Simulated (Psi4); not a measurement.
Single-point calculation of BN$_{2}$H$_{5}$

BN$_{2}$H$_{5}$, multiplicity 3, computed with B3LYP/6-31G*, UKS (Psi4 1.11).

The geometry is that of the parent species in another charge or spin state. The geometry comes from this level: PBE0-D4/def2-TZVP.

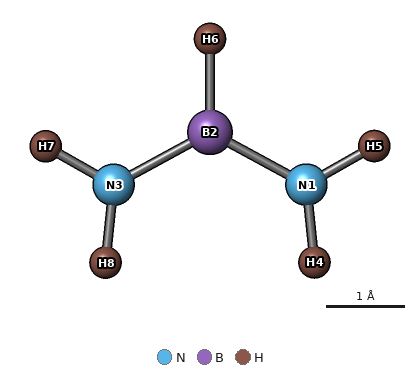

Fig. 1: The structure (ball-and-stick view, seen on its broad side; atoms are numbered from 1 in the order of the input).

**Results in brief**

| quantity | value |
| --- | --- |
| outcome | converged |
| total energy | −137.192775 hartree |
| basis functions | 55 |
| ⟨S²⟩ | 2.006 |
| dipole moment | 3.60 D |
| hardware | 1 thread of AMD EPYC (Zen 3), 24 GiB of memory available, shared host |
| wall time | 26 s |
| peak memory | 0.9 GiB |

Further notes kept with the run: positive occupied level.

**Input file (run.py)**
```python
import psi4

psi4.set_memory('1600 MB')
psi4.set_num_threads(1)
psi4.core.set_output_file('run.log', False)

m = psi4.geometry("""
0 3
N     -0.971000     0.516500    -0.581100
B      0.194200     0.386600     0.200500
N      0.848200    -0.845200     0.401400
H     -1.426800    -0.244500    -1.053400
H     -1.423900     1.400900    -0.713700
H      0.649700     1.368600     0.718000
H      1.676700    -0.919800     0.960900
H      0.545000    -1.720300     0.011600
units angstrom
symmetry c1
""")

psi4.set_options({
    'basis': '6-31G*',
    'reference': 'uks',
    'puream': False,
    'e_convergence': 1e-09,
    'd_convergence': 1e-08,
    'scf_type': 'pk',
    'dft_radial_points': 99,
    'dft_spherical_points': 590,
    'maxiter': 100,
})

E = psi4.energy("B3LYP")
print(f'total energy {E:.8f} hartree = {E * 27.211386:.5f} eV')
```

Launched with:
```bash
python run.py
```

**What the program printed**
```
=> Loading Basis Set <=

    Name: 6-31G*
    Role: ORBITAL
    Keyword: BASIS

         ---------------------------------------------------------
                                   SCF
                              UKS Reference
                        1 Threads,   1525 MiB Core
         ---------------------------------------------------------

  ==> Geometry <==

    Molecular point group: c1
    Full point group: C1

    Geometry (in Angstrom), charge = 0, multiplicity = 3:

       Center              X                  Y                   Z               Mass
    ------------   -----------------  -----------------  -----------------  -----------------
         N           -0.980971530905     0.527000920670    -0.572333917466    14.003074004430
         B            0.184228469095     0.397100920670     0.209266082534    11.009305360000
         N            0.838228469095    -0.834699079330     0.410166082534    14.003074004430
         H           -1.436771530905    -0.233999079330    -1.044633917466     1.007825032230
         H           -1.433871530905     1.411400920670    -0.704933917466     1.007825032230
         H            0.639728469095     1.379100920670     0.726766082534     1.007825032230
         H            1.666728469095    -0.909299079330     0.969666082534     1.007825032230
         H            0.535028469095    -1.709799079330     0.020366082534     1.007825032230

  Running in c1 symmetry.

  Rotational constants: A =      1.77914  B =      0.30367  C =      0.25940 [cm^-1]
  Rotational constants: A =  53337.33851  B =   9103.90542  C =   7776.56009 [MHz]
  Nuclear repulsion =   68.852594815844668

  Charge       = 0
  Multiplicity = 3
  Electrons    = 24
  Nalpha       = 13
  Nbeta        = 11

  ==> Algorithm <==

  SCF Algorithm Type is PK.
  DIIS enabled.
  MOM disabled.
  Fractional occupation disabled.
  Guess Type is SAD.
  Energy threshold   = 1.00e-09
  Density threshold  = 1.00e-08
  Integral threshold = 1.00e-12

  ==> Primary Basis <==

  Basis Set: 6-31G*
    Blend: 6-31G*
    Number of shells: 28
    Number of basis functions: 55
    Number of Cartesian functions: 55
    Spherical Harmonics?: false
    Max angular momentum: 2

  ==> DFT Potential <==

   => LibXC <=

    Version 7.1.2

   => Composite Functional: B3LYP <=

    B3LYP Hyb-GGA Exchange-Correlation Functional

    Deriv               =              1
    GGA                 =           TRUE
    Meta                =          FALSE

    Exchange Hybrid     =           TRUE
    MP2 Hybrid          =          FALSE

   => Exchange Functionals <=

    0.0800   Slater exchange
    0.7200         Becke 88

   => Exact (HF) Exchange <=

    0.2000               HF

   => Correlation Functionals <=

    0.1900   Vosko, Wilk & Nusair (VWN5_RPA)
    0.8100   Lee, Yang & Parr

   => LibXC Density Thresholds  <==

    XC_HYB_GGA_XC_B3LYP:  1.00E-15

   => Molecular Quadrature <=

    Radial Scheme          =       TREUTLER
    Pruning Scheme         =           NONE
    Nuclear Scheme         =       TREUTLER

    Blocking Scheme        =         OCTREE
    BS radius alpha        =              1
    Pruning alpha          =              1
    Radial Points          =             99
    Spherical Points       =            590
    Total Points           =         442574
    Total Blocks           =           3175
    Max Points             =            256
    Max Functions          =             55
    Weights Tolerance      =       1.00E-15

  ==> Integral Setup <==

  Using in-core PK algorithm.
   Calculation information:
      Number of atoms:                   8
      Number of AO shells:              28
      Number of primitives:             65
      Number of atomic orbitals:        55
      Number of basis functions:        55

      Integral cutoff                 1.00e-12
      Number of threads:                 1

  Performing in-core PK
  Using 2373140 doubles for integral storage.
  We computed 81637 shell quartets total.
  Whereas there are 82621 unique shell quartets.

  ==> DiskJK: Disk-Based J/K Matrices <==

    J tasked:                  Yes
    K tasked:                  Yes
    wK tasked:                  No
    Memory [MiB]:              496
    Schwarz Cutoff:          1E-12

  Cached 100.0% of DFT collocation blocks in 0.632 [GiB].

  Minimum eigenvalue in the overlap matrix is 8.4227707397E-03.
  Reciprocal condition number of the overlap matrix is 1.2786622342E-03.
    Using symmetric orthogonalization.

  ==> Pre-Iterations <==

  SCF Guess: Superposition of Atomic Densities via on-the-fly atomic UHF (no occupation information).

   -------------------------
    Irrep   Nso     Nmo
   -------------------------
     A         55      55
   -------------------------
    Total      55      55
   -------------------------

  ==> Iterations <==

                        Total Energy        Delta E     RMS |[F,P]|

   @UKS iter SAD:  -136.86693845866114   -1.36867e+02   0.00000e+00
   @UKS iter   1:  -136.88348057790390   -1.65421e-02   1.43001e-02 DIIS/ADIIS
   @UKS iter   2:  -136.67782320489576    2.05657e-01   1.81488e-02 DIIS/ADIIS
   @UKS iter   3:  -137.18725938651309   -5.09436e-01   1.67395e-03 DIIS/ADIIS
   @UKS iter   4:  -137.19182386092754   -4.56447e-03   8.23958e-04 DIIS/ADIIS
   @UKS iter   5:  -137.19274902266201   -9.25162e-04   1.11231e-04 DIIS/ADIIS
   @UKS iter   6:  -137.19275645782676   -7.43516e-06   1.08684e-04 DIIS/ADIIS
   @UKS iter   7:  -137.19276892331473   -1.24655e-05   6.31089e-05 DIIS
   @UKS iter   8:  -137.19277529033781   -6.36702e-06   7.15873e-06 DIIS
   @UKS iter   9:  -137.19277543077925   -1.40441e-07   1.19608e-06 DIIS
   @UKS iter  10:  -137.19277543691993   -6.14068e-09   2.66516e-07 DIIS
   @UKS iter  11:  -137.19277543787643   -9.56504e-10   1.30095e-07 DIIS
   @UKS iter  12:  -137.19277543879022   -9.13786e-10   1.26545e-07 DIIS
   @UKS iter  13:  -137.19277543958253   -7.92312e-10   1.30594e-07 DIIS
   @UKS iter  14:  -137.19277542859083    1.09917e-08   1.10405e-07 DIIS
   @UKS iter  15:  -137.19277542003090    8.55994e-09   4.84918e-08 DIIS
   @UKS iter  16:  -137.19277541956268    4.68219e-10   1.38267e-08 DIIS
   @UKS iter  17:  -137.19277541956555   -2.87059e-12   5.59363e-09 DIIS
  Energy and wave function converged.

  ==> Post-Iterations <==

   Electrons on quadrature grid:
      Nalpha   =   13.0000000346 ; deviation = 3.460e-08
      Nbeta    =   11.0000001618 ; deviation = 1.618e-07
      Ntotal   =   24.0000001964 ; deviation = 1.964e-07

   @Spin Contamination Metric:   6.438601134E-03
   @S^2 Expected:                2.000000000E+00
   @S^2 Observed:                2.006438601E+00
   @S   Expected:                1.000000000E+00
   @S   Observed:                1.000000000E+00

    Orbital Energies [Eh]
    ---------------------

    Alpha Occupied:

       1A    -14.359439     2A    -14.359426     3A     -6.646548
       4A     -0.901098     5A     -0.877006     6A     -0.540823
       7A     -0.524790     8A     -0.514399     9A     -0.439096
      10A     -0.356368    11A     -0.306564    12A     -0.281808
      13A      0.019282

    Alpha Virtual:

      14A      0.062081    15A      0.093208    16A      0.120470
      17A      0.154336    18A      0.249208    19A      0.296282
      20A      0.300964    21A      0.475808    22A      0.522747
      23A      0.580382    24A      0.613157    25A      0.688902
      26A      0.694202    27A      0.735302    28A      0.739242
      29A      0.854672    30A      0.871395    31A      0.878630
      32A      0.931500    33A      0.958264    34A      1.141302
      35A      1.176304    36A      1.215584    37A      1.228627
      38A      1.263225    39A      1.281910    40A      1.624021
      41A      1.631244    42A      1.666104    43A      1.853352
      44A      1.996989    45A      2.066623    46A      2.167028
      47A      2.224728    48A      2.270437    49A      2.454098
      50A      2.532132    51A      2.606544    52A      2.826220
      53A      3.567924    54A      3.780161    55A      3.844558

    Beta Occupied:

       1A    -14.346410     2A    -14.346396     3A     -6.639757
       4A     -0.867959     5A     -0.842305     6A     -0.530782
       7A     -0.507928     8A     -0.504895     9A     -0.426362
      10A     -0.271973    11A     -0.259311

    Beta Virtual:

      12A     -0.158165    13A      0.069984    14A      0.101115
      15A      0.123493    16A      0.155406    17A      0.157955
      18A      0.281870    19A      0.304944    20A      0.306627
      21A      0.524140    22A      0.537245    23A      0.598444
      24A      0.625255    25A      0.702678    26A      0.746591
      27A      0.747777    28A      0.795557    29A      0.863364
      30A      0.877917    31A      0.889178    32A      0.943078
      33A      0.970081    34A      1.151599    35A      1.188788
      36A      1.229022    37A      1.272722    38A      1.297552
      39A      1.307080    40A      1.674618    41A      1.676742
      42A      1.711375    43A      1.861209    44A      2.003820
      45A      2.114455    46A      2.203845    47A      2.253116
      48A      2.320964    49A      2.468621    50A      2.557037
      51A      2.618038    52A      2.835728    53A      3.588669
      54A      3.807513    55A      3.871110

    Final Occupation by Irrep:
              A
    DOCC [    11 ]
    SOCC [     2 ]
    NA   [    13 ]
    NB   [    11 ]

  @UKS Final Energy:  -137.19277541956555

   => Energetics <=

    Nuclear Repulsion Energy =             68.8525948158446681
    One-Electron Energy =                -320.9348184590419351
    Two-Electron Energy =                 130.9183013453253466
    DFT Exchange-Correlation Energy =     -16.0288531216936398
    Empirical Dispersion Energy =           0.0000000000000000
    VV10 Nonlocal Energy =                  0.0000000000000000
    Total Energy =                       -137.1927754195655496

  UHF NO Occupations:
  HONO-2 :   11  A 1.9989038
  HONO-1 :   12  A 1.0000000
  HONO-0 :   13  A 1.0000000
  LUNO+0 :   14  A 0.0010962
  LUNO+1 :   15  A 0.0010446
  LUNO+2 :   16  A 0.0003749
  LUNO+3 :   17  A 0.0003624

Computation Completed

Properties will be evaluated at   0.000000,   0.000000,   0.000000 [a0]

Properties computed using the SCF density matrix

 Multipole Moments:

 ------------------------------------------------------------------------------------
     Multipole            Electronic (a.u.)      Nuclear  (a.u.)        Total (a.u.)
 ------------------------------------------------------------------------------------

 L = 1.  Multiply by 2.5417464519 to convert [e a0] to [Debye]
 Dipole X            :         -0.3352982           -0.2026103           -0.5379084
 Dipole Y            :         -0.7235541           -0.4364850           -1.1600391
 Dipole Z            :         -0.3820047           -0.2298172           -0.6118219
 Magnitude           :                                                    1.4175197

 ------------------------------------------------------------------------------------

	total time  =         25 seconds =       0.42 minutes
```

**Standard output**
```
total energy -137.19277542 hartree = -3733.20557 eV
```
